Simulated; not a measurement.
Molecular dynamics, with input and output: HfH₃Cl₂O₂F (part 1 of 3)

HfH₃Cl₂O₂F, computed with RKS B3LYP-D4/def2-SVP.

It belongs to a series of runs on one base structure; here: dynamics from the highest image of the converged band. Figures and captions count atoms from 1; the log counts them from 0 in places.

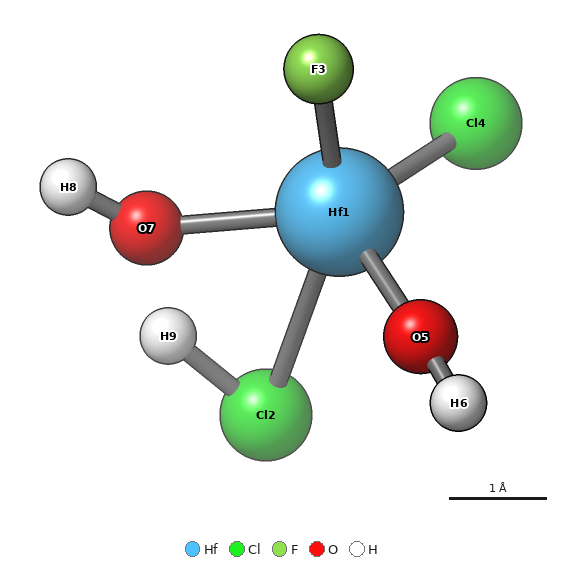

The structure as given in the input (ball-and-stick view, seen at a tilt; atoms are numbered from 1 in the order of the input). Sticks mark near contacts.

Input
```yaml
crystal:
  periodic: [false, false, false]
  atoms:
    - { symbol: Hf, position_ang: [0.010238, 0.427643, -0.10422] }
    - { symbol: Cl, position_ang: [-0.944788, 0.810771, 2.57662] }
    - { symbol: F, position_ang: [1.242194, 0.442331, -1.566995] }
    - { symbol: Cl, position_ang: [-1.735033, 1.805789, -0.940268] }
    - { symbol: O, position_ang: [-0.448403, -1.420273, 0.027708] }
    - { symbol: H, position_ang: [-0.679675, -2.341743, 0.151015] }
    - { symbol: O, position_ang: [1.351964, 1.225146, 1.221132] }
    - { symbol: H, position_ang: [2.27828, 1.49442, 1.218029] }
    - { symbol: H, position_ang: [0.390021, 1.173518, 2.282875] }
basis:
  gaussian: { orbitals: def2-SVP }
hamiltonian:
  xc: b3lyp
  dispersion: d4
md:
  timestep: 0.5
  n_steps: 186
  ensemble: nve
  temperature: 100.0
  initial_velocities: maxwell_boltzmann
  seed: 3294
```

Machine: 4 threads of Intel Xeon @ 2.50GHz (Skylake/Cascade Lake), 12 GiB of memory available, shared host.

Run as:
```bash
dft run input.yaml --threads 4 --pin off --max-ram 5120MiB --backend cpu --events-out ev --progress --plain --runs-dir out
```

The program's output
```
Engine: dft, x86_64-unknown-linux-gnu
Functional definition: B3LYP
  parameter a0 = 0.2
  parameter ax = 0.72
  parameter ac = 0.81
  exchange = (1 - a0 - ax)*slater_x + ax*b88_x + a0*exact_x
  correlation = (1 - ac)*vwn_rpa_c + ac*lyp_c
1268 factors; integrals over basis functions are off by at most 3.0e-4 eV
mean field evaluation 1: about -33196.5051 eV, gradient 8.3e1 eV
mean field evaluation 2: about -33135.1135 eV, gradient 2.0e2 eV
mean field evaluation 4: about -33208.1456 eV, gradient 1.2e1 eV
mean field evaluation 8: about -33208.4377 eV, gradient 4.5e-1 eV
mean field evaluation 16: about -33208.4382 eV, gradient 8.2e-5 eV
mean field -33208.43820827 eV, -1220.3875946660 hartree, gradient 8.0e-5 eV, S^2 0.000000; 0 other end points of the search recorded, 0 dependent functions left out
the calculation of the forces begins
reference -33208.43854866 eV, -1220.3876071750 hartree; 37, 37 occupied and 88, 88 virtual orbitals, 1268 factors
md step     0: t =     0.00 fs  T =   100.0 K  F+E_penalty+E_count = -33208.79926643 eV  E_kin = 0.090482 eV  conserved = -33208.70878443 eV  (28 SCF iters)
these checks for a lower state are left out or cut short: starts, cluster_reference, orbital_swaps, neighbouring_geometries, increment
1268 factors; integrals over basis functions are off by at most 3.0e-4 eV
mean field -33208.43742227 eV, -1220.3875657812 hartree, gradient 1.1e-5 eV, S^2 0.000000; 0 other end points of the search recorded, 0 dependent functions left out
the calculation of the forces begins
reference -33208.43776268 eV, -1220.3875782909 hartree; 37, 37 occupied and 88, 88 virtual orbitals, 1268 factors
md step     1: t =     0.50 fs  T =    99.1 K  F+E_penalty+E_count = -33208.79846235 eV  E_kin = 0.089702 eV  conserved = -33208.70876012 eV  (33 SCF iters, 3 dispersion substeps)
[... from here on the SCF iterations and repeated set-up lines of each step are left out, up to the last step ...]
md step     2: t =     1.00 fs  T =    97.0 K  F+E_penalty+E_count = -33208.79651264 eV  E_kin = 0.087811 eV  conserved = -33208.70870145 eV  (34 SCF iters, 3 dispersion substeps)
md step     3: t =     1.50 fs  T =    94.7 K  F+E_penalty+E_count = -33208.79431444 eV  E_kin = 0.085675 eV  conserved = -33208.70863943 eV  (33 SCF iters, 3 dispersion substeps)
md step     4: t =     2.00 fs  T =    93.1 K  F+E_penalty+E_count = -33208.79281369 eV  E_kin = 0.084204 eV  conserved = -33208.70860969 eV  (34 SCF iters, 3 dispersion substeps)
md step     5: t =     2.50 fs  T =    92.7 K  F+E_penalty+E_count = -33208.79246260 eV  E_kin = 0.083833 eV  conserved = -33208.70862986 eV  (34 SCF iters, 3 dispersion substeps)
md step     6: t =     3.00 fs  T =    93.1 K  F+E_penalty+E_count = -33208.79295612 eV  E_kin = 0.084269 eV  conserved = -33208.70868698 eV  (34 SCF iters, 3 dispersion substeps)
md step     7: t =     3.50 fs  T =    93.6 K  F+E_penalty+E_count = -33208.79342657 eV  E_kin = 0.084680 eV  conserved = -33208.70874673 eV  (33 SCF iters, 3 dispersion substeps)
md step     8: t =     4.00 fs  T =    93.0 K  F+E_penalty+E_count = -33208.79296202 eV  E_kin = 0.084186 eV  conserved = -33208.70877601 eV  (34 SCF iters, 3 dispersion substeps)
md step     9: t =     4.50 fs  T =    91.0 K  F+E_penalty+E_count = -33208.79111410 eV  E_kin = 0.082353 eV  conserved = -33208.70876096 eV  (34 SCF iters, 3 dispersion substeps)
md step    10: t =     5.00 fs  T =    87.8 K  F+E_penalty+E_count = -33208.78811394 eV  E_kin = 0.079402 eV  conserved = -33208.70871197 eV  (34 SCF iters, 3 dispersion substeps)
md step    11: t =     5.50 fs  T =    84.1 K  F+E_penalty+E_count = -33208.78472284 eV  E_kin = 0.076069 eV  conserved = -33208.70865403 eV  (34 SCF iters, 3 dispersion substeps)
md step    12: t =     6.00 fs  T =    80.9 K  F+E_penalty+E_count = -33208.78184639 eV  E_kin = 0.073233 eV  conserved = -33208.70861387 eV  (33 SCF iters, 3 dispersion substeps)
md step    13: t =     6.50 fs  T =    79.0 K  F+E_penalty+E_count = -33208.78011394 eV  E_kin = 0.071505 eV  conserved = -33208.70860910 eV  (33 SCF iters, 3 dispersion substeps)
md step    14: t =     7.00 fs  T =    78.4 K  F+E_penalty+E_count = -33208.77960083 eV  E_kin = 0.070959 eV  conserved = -33208.70864161 eV  (33 SCF iters, 3 dispersion substeps)
md step    15: t =     7.50 fs  T =    78.6 K  F+E_penalty+E_count = -33208.77979746 eV  E_kin = 0.071100 eV  conserved = -33208.70869713 eV  (34 SCF iters, 3 dispersion substeps)
md step    16: t =     8.00 fs  T =    78.6 K  F+E_penalty+E_count = -33208.77983683 eV  E_kin = 0.071087 eV  conserved = -33208.70874979 eV  (30 SCF iters, 3 dispersion substeps)
md step    17: t =     8.50 fs  T =    77.5 K  F+E_penalty+E_count = -33208.77890272 eV  E_kin = 0.070130 eV  conserved = -33208.70877272 eV  (33 SCF iters, 3 dispersion substeps)
md step    18: t =     9.00 fs  T =    75.0 K  F+E_penalty+E_count = -33208.77665029 eV  E_kin = 0.067900 eV  conserved = -33208.70875041 eV  (33 SCF iters, 3 dispersion substeps)
md step    19: t =     9.50 fs  T =    71.5 K  F+E_penalty+E_count = -33208.77343107 eV  E_kin = 0.064740 eV  conserved = -33208.70869139 eV  (34 SCF iters, 3 dispersion substeps)
md step    20: t =    10.00 fs  T =    68.0 K  F+E_penalty+E_count = -33208.77015556 eV  E_kin = 0.061529 eV  conserved = -33208.70862661 eV  (34 SCF iters, 3 dispersion substeps)
md step    21: t =    10.50 fs  T =    65.5 K  F+E_penalty+E_count = -33208.76781642 eV  E_kin = 0.059223 eV  conserved = -33208.70859324 eV  (33 SCF iters, 3 dispersion substeps)
md step    22: t =    11.00 fs  T =    64.4 K  F+E_penalty+E_count = -33208.76692386 eV  E_kin = 0.058313 eV  conserved = -33208.70861087 eV  (34 SCF iters, 3 dispersion substeps)
md step    23: t =    11.50 fs  T =    64.7 K  F+E_penalty+E_count = -33208.76720971 eV  E_kin = 0.058542 eV  conserved = -33208.70866800 eV  (35 SCF iters, 3 dispersion substeps)
md step    24: t =    12.00 fs  T =    65.3 K  F+E_penalty+E_count = -33208.76779992 eV  E_kin = 0.059070 eV  conserved = -33208.70873016 eV  (35 SCF iters, 3 dispersion substeps)
md step    25: t =    12.50 fs  T =    65.2 K  F+E_penalty+E_count = -33208.76773677 eV  E_kin = 0.058974 eV  conserved = -33208.70876267 eV  (35 SCF iters, 3 dispersion substeps)
md step    26: t =    13.00 fs  T =    63.8 K  F+E_penalty+E_count = -33208.76651061 eV  E_kin = 0.057760 eV  conserved = -33208.70875045 eV  (34 SCF iters, 3 dispersion substeps)
md step    27: t =    13.50 fs  T =    61.4 K  F+E_penalty+E_count = -33208.76430002 eV  E_kin = 0.055597 eV  conserved = -33208.70870282 eV  (34 SCF iters, 3 dispersion substeps)
md step    28: t =    14.00 fs  T =    58.8 K  F+E_penalty+E_count = -33208.76183605 eV  E_kin = 0.053191 eV  conserved = -33208.70864507 eV  (34 SCF iters, 3 dispersion substeps)
md step    29: t =    14.50 fs  T =    56.8 K  F+E_penalty+E_count = -33208.76001386 eV  E_kin = 0.051409 eV  conserved = -33208.70860466 eV  (25 SCF iters, 3 dispersion substeps)
md step    30: t =    15.00 fs  T =    56.2 K  F+E_penalty+E_count = -33208.75946243 eV  E_kin = 0.050863 eV  conserved = -33208.70859980 eV  (25 SCF iters, 3 dispersion substeps)
md step    31: t =    15.50 fs  T =    57.1 K  F+E_penalty+E_count = -33208.76025723 eV  E_kin = 0.051624 eV  conserved = -33208.70863286 eV  (25 SCF iters, 3 dispersion substeps)
md step    32: t =    16.00 fs  T =    58.8 K  F+E_penalty+E_count = -33208.76188251 eV  E_kin = 0.053193 eV  conserved = -33208.70868968 eV  (24 SCF iters, 3 dispersion substeps)
md step    33: t =    16.50 fs  T =    60.5 K  F+E_penalty+E_count = -33208.76345599 eV  E_kin = 0.054712 eV  conserved = -33208.70874437 eV  (26 SCF iters, 3 dispersion substeps)
md step    34: t =    17.00 fs  T =    61.2 K  F+E_penalty+E_count = -33208.76413600 eV  E_kin = 0.055366 eV  conserved = -33208.70876954 eV  (26 SCF iters, 3 dispersion substeps)
md step    35: t =    17.50 fs  T =    60.6 K  F+E_penalty+E_count = -33208.76354554 eV  E_kin = 0.054796 eV  conserved = -33208.70874987 eV  (26 SCF iters, 3 dispersion substeps)
md step    36: t =    18.00 fs  T =    58.9 K  F+E_penalty+E_count = -33208.76200117 eV  E_kin = 0.053308 eV  conserved = -33208.70869314 eV  (29 SCF iters, 3 dispersion substeps)
md step    37: t =    18.50 fs  T =    57.2 K  F+E_penalty+E_count = -33208.76038364 eV  E_kin = 0.051754 eV  conserved = -33208.70862992 eV  (25 SCF iters, 3 dispersion substeps)
md step    38: t =    19.00 fs  T =    56.4 K  F+E_penalty+E_count = -33208.75966492 eV  E_kin = 0.051067 eV  conserved = -33208.70859753 eV  (24 SCF iters, 3 dispersion substeps)
md step    39: t =    19.50 fs  T =    57.2 K  F+E_penalty+E_count = -33208.76034064 eV  E_kin = 0.051725 eV  conserved = -33208.70861608 eV  (24 SCF iters, 3 dispersion substeps)
md step    40: t =    20.00 fs  T =    59.1 K  F+E_penalty+E_count = -33208.76212636 eV  E_kin = 0.053452 eV  conserved = -33208.70867442 eV  (25 SCF iters, 3 dispersion substeps)
md step    41: t =    20.50 fs  T =    61.2 K  F+E_penalty+E_count = -33208.76412543 eV  E_kin = 0.055387 eV  conserved = -33208.70873807 eV  (34 SCF iters, 3 dispersion substeps)
md step    42: t =    21.00 fs  T =    62.5 K  F+E_penalty+E_count = -33208.76535332 eV  E_kin = 0.056581 eV  conserved = -33208.70877183 eV  (34 SCF iters, 3 dispersion substeps)
md step    43: t =    21.50 fs  T =    62.5 K  F+E_penalty+E_count = -33208.76527788 eV  E_kin = 0.056518 eV  conserved = -33208.70876011 eV  (33 SCF iters, 3 dispersion substeps)
md step    44: t =    22.00 fs  T =    61.2 K  F+E_penalty+E_count = -33208.76406659 eV  E_kin = 0.055354 eV  conserved = -33208.70871230 eV  (33 SCF iters, 3 dispersion substeps)
md step    45: t =    22.50 fs  T =    59.5 K  F+E_penalty+E_count = -33208.76245191 eV  E_kin = 0.053798 eV  conserved = -33208.70865384 eV  (34 SCF iters, 3 dispersion substeps)
md step    46: t =    23.00 fs  T =    58.3 K  F+E_penalty+E_count = -33208.76133957 eV  E_kin = 0.052727 eV  conserved = -33208.70861251 eV  (34 SCF iters, 3 dispersion substeps)
md step    47: t =    23.50 fs  T =    58.3 K  F+E_penalty+E_count = -33208.76137357 eV  E_kin = 0.052767 eV  conserved = -33208.70860661 eV  (33 SCF iters, 3 dispersion substeps)
md step    48: t =    24.00 fs  T =    59.7 K  F+E_penalty+E_count = -33208.76264609 eV  E_kin = 0.054008 eV  conserved = -33208.70863859 eV  (24 SCF iters, 3 dispersion substeps)
md step    49: t =    24.50 fs  T =    61.9 K  F+E_penalty+E_count = -33208.76465783 eV  E_kin = 0.055963 eV  conserved = -33208.70869444 eV  (26 SCF iters, 3 dispersion substeps)
md step    50: t =    25.00 fs  T =    63.9 K  F+E_penalty+E_count = -33208.76653956 eV  E_kin = 0.057791 eV  conserved = -33208.70874860 eV  (26 SCF iters, 3 dispersion substeps)
md step    51: t =    25.50 fs  T =    64.9 K  F+E_penalty+E_count = -33208.76745428 eV  E_kin = 0.058680 eV  conserved = -33208.70877395 eV  (26 SCF iters, 3 dispersion substeps)
md step    52: t =    26.00 fs  T =    64.4 K  F+E_penalty+E_count = -33208.76701731 eV  E_kin = 0.058262 eV  conserved = -33208.70875512 eV  (26 SCF iters, 3 dispersion substeps)
md step    53: t =    26.50 fs  T =    62.8 K  F+E_penalty+E_count = -33208.76552753 eV  E_kin = 0.056828 eV  conserved = -33208.70869923 eV  (35 SCF iters, 3 dispersion substeps)
md step    54: t =    27.00 fs  T =    61.0 K  F+E_penalty+E_count = -33208.76384900 eV  E_kin = 0.055213 eV  conserved = -33208.70863588 eV  (35 SCF iters, 3 dispersion substeps)
md step    55: t =    27.50 fs  T =    60.1 K  F+E_penalty+E_count = -33208.76295324 eV  E_kin = 0.054351 eV  conserved = -33208.70860185 eV  (35 SCF iters, 3 dispersion substeps)
md step    56: t =    28.00 fs  T =    60.5 K  F+E_penalty+E_count = -33208.76336034 eV  E_kin = 0.054743 eV  conserved = -33208.70861774 eV  (31 SCF iters, 3 dispersion substeps)
md step    57: t =    28.50 fs  T =    62.1 K  F+E_penalty+E_count = -33208.76482937 eV  E_kin = 0.056156 eV  conserved = -33208.70867343 eV  (34 SCF iters, 3 dispersion substeps)
md step    58: t =    29.00 fs  T =    63.9 K  F+E_penalty+E_count = -33208.76650929 eV  E_kin = 0.057774 eV  conserved = -33208.70873549 eV  (33 SCF iters, 3 dispersion substeps)
md step    59: t =    29.50 fs  T =    64.8 K  F+E_penalty+E_count = -33208.76744612 eV  E_kin = 0.058677 eV  conserved = -33208.70876913 eV  (33 SCF iters, 3 dispersion substeps)
md step    60: t =    30.00 fs  T =    64.5 K  F+E_penalty+E_count = -33208.76711626 eV  E_kin = 0.058358 eV  conserved = -33208.70875841 eV  (34 SCF iters, 3 dispersion substeps)
md step    61: t =    30.50 fs  T =    63.0 K  F+E_penalty+E_count = -33208.76567865 eV  E_kin = 0.056967 eV  conserved = -33208.70871184 eV  (33 SCF iters, 3 dispersion substeps)
md step    62: t =    31.00 fs  T =    61.0 K  F+E_penalty+E_count = -33208.76385185 eV  E_kin = 0.055198 eV  conserved = -33208.70865413 eV  (33 SCF iters, 3 dispersion substeps)
md step    63: t =    31.50 fs  T =    59.6 K  F+E_penalty+E_count = -33208.76253394 eV  E_kin = 0.053921 eV  conserved = -33208.70861275 eV  (33 SCF iters, 3 dispersion substeps)
md step    64: t =    32.00 fs  T =    59.4 K  F+E_penalty+E_count = -33208.76237441 eV  E_kin = 0.053769 eV  conserved = -33208.70860563 eV  (32 SCF iters, 3 dispersion substeps)
md step    65: t =    32.50 fs  T =    60.6 K  F+E_penalty+E_count = -33208.76348566 eV  E_kin = 0.054850 eV  conserved = -33208.70863585 eV  (33 SCF iters, 3 dispersion substeps)
md step    66: t =    33.00 fs  T =    62.7 K  F+E_penalty+E_count = -33208.76539500 eV  E_kin = 0.056705 eV  conserved = -33208.70869023 eV  (33 SCF iters, 3 dispersion substeps)
md step    67: t =    33.50 fs  T =    64.7 K  F+E_penalty+E_count = -33208.76725195 eV  E_kin = 0.058507 eV  conserved = -33208.70874454 eV  (34 SCF iters, 3 dispersion substeps)
md step    68: t =    34.00 fs  T =    65.7 K  F+E_penalty+E_count = -33208.76821346 eV  E_kin = 0.059441 eV  conserved = -33208.70877203 eV  (34 SCF iters, 3 dispersion substeps)
md step    69: t =    34.50 fs  T =    65.3 K  F+E_penalty+E_count = -33208.76785813 eV  E_kin = 0.059102 eV  conserved = -33208.70875653 eV  (33 SCF iters, 3 dispersion substeps)
md step    70: t =    35.00 fs  T =    63.8 K  F+E_penalty+E_count = -33208.76643089 eV  E_kin = 0.057728 eV  conserved = -33208.70870308 eV  (34 SCF iters, 3 dispersion substeps)
md step    71: t =    35.50 fs  T =    62.0 K  F+E_penalty+E_count = -33208.76475686 eV  E_kin = 0.056118 eV  conserved = -33208.70863913 eV  (35 SCF iters, 3 dispersion substeps)
md step    72: t =    36.00 fs  T =    61.0 K  F+E_penalty+E_count = -33208.76381619 eV  E_kin = 0.055215 eV  conserved = -33208.70860095 eV  (34 SCF iters, 3 dispersion substeps)
md step    73: t =    36.50 fs  T =    61.4 K  F+E_penalty+E_count = -33208.76419221 eV  E_kin = 0.055581 eV  conserved = -33208.70861104 eV  (34 SCF iters, 3 dispersion substeps)
md step    74: t =    37.00 fs  T =    63.1 K  F+E_penalty+E_count = -33208.76573213 eV  E_kin = 0.057070 eV  conserved = -33208.70866252 eV  (33 SCF iters, 3 dispersion substeps)
md step    75: t =    37.50 fs  T =    65.1 K  F+E_penalty+E_count = -33208.76764886 eV  E_kin = 0.058924 eV  conserved = -33208.70872466 eV  (31 SCF iters, 3 dispersion substeps)
md step    76: t =    38.00 fs  T =    66.6 K  F+E_penalty+E_count = -33208.76899144 eV  E_kin = 0.060229 eV  conserved = -33208.70876215 eV  (32 SCF iters, 3 dispersion substeps)
md step    77: t =    38.50 fs  T =    66.8 K  F+E_penalty+E_count = -33208.76917904 eV  E_kin = 0.060422 eV  conserved = -33208.70875727 eV  (33 SCF iters, 3 dispersion substeps)
md step    78: t =    39.00 fs  T =    65.8 K  F+E_penalty+E_count = -33208.76828106 eV  E_kin = 0.059565 eV  conserved = -33208.70871609 eV  (32 SCF iters, 3 dispersion substeps)
md step    79: t =    39.50 fs  T =    64.4 K  F+E_penalty+E_count = -33208.76693220 eV  E_kin = 0.058271 eV  conserved = -33208.70866152 eV  (33 SCF iters, 3 dispersion substeps)
md step    80: t =    40.00 fs  T =    63.4 K  F+E_penalty+E_count = -33208.76598146 eV  E_kin = 0.057361 eV  conserved = -33208.70862008 eV  (32 SCF iters, 3 dispersion substeps)
md step    81: t =    40.50 fs  T =    63.5 K  F+E_penalty+E_count = -33208.76607756 eV  E_kin = 0.057467 eV  conserved = -33208.70861028 eV  (32 SCF iters, 3 dispersion substeps)
```

The B3LYP-D4/def2-SVP dynamics run behind this (9 atoms in its input) took 15 min of wall time on 4 threads of Intel Xeon Platinum 8259CL (Skylake/Cascade Lake). The machine was shared, and the program was a development build.
